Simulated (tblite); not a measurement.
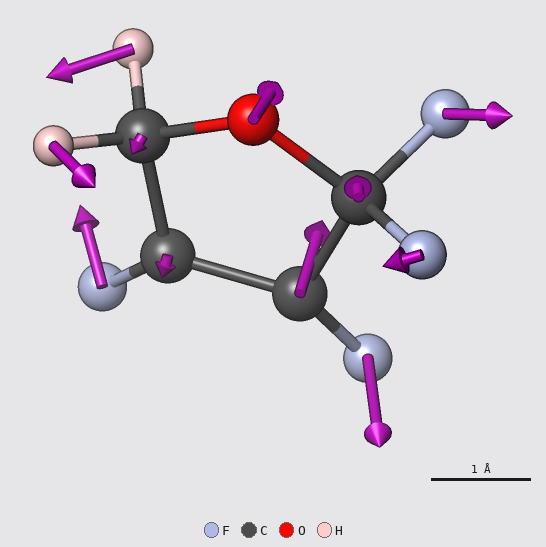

A relaxation of C4H2F4O (charge −1, multiplicity 2). The starting structure is drawn; purple arrows show the displacements, 3 times their true length. The two geometries are superimposed by the best rigid fit.

Style: ball-and-stick. Shown from a free direction.

The calculation used GFN2-xTB geometry optimisation, gas phase (tblite 0.8.0). 

Q: Describe the change and its energy.

A: The energy falls by 64.5 kJ/mol in 64 geometry steps. An F atom moves most after the best rigid fit: 0.51 Å. Largest moves by element: F 0.51 Å, C 0.39 Å, H 0.32 Å, O 0.28 Å. Among the contacts that change: C–O 1.437 → 1.361 Å, C–F 1.356 → 1.426 Å, C–F 1.342 → 1.397 Å, C–C 1.407 → 1.440 Å. Among the angles between lasting bonds that change: F–C–C 123.9° → 111.0°, F–C–F 107.4° → 99.4°, F–C–C 124.1° → 116.3°. Cost: 0.26 s on 1 thread of Arm Neoverse V2, with other jobs on the host.
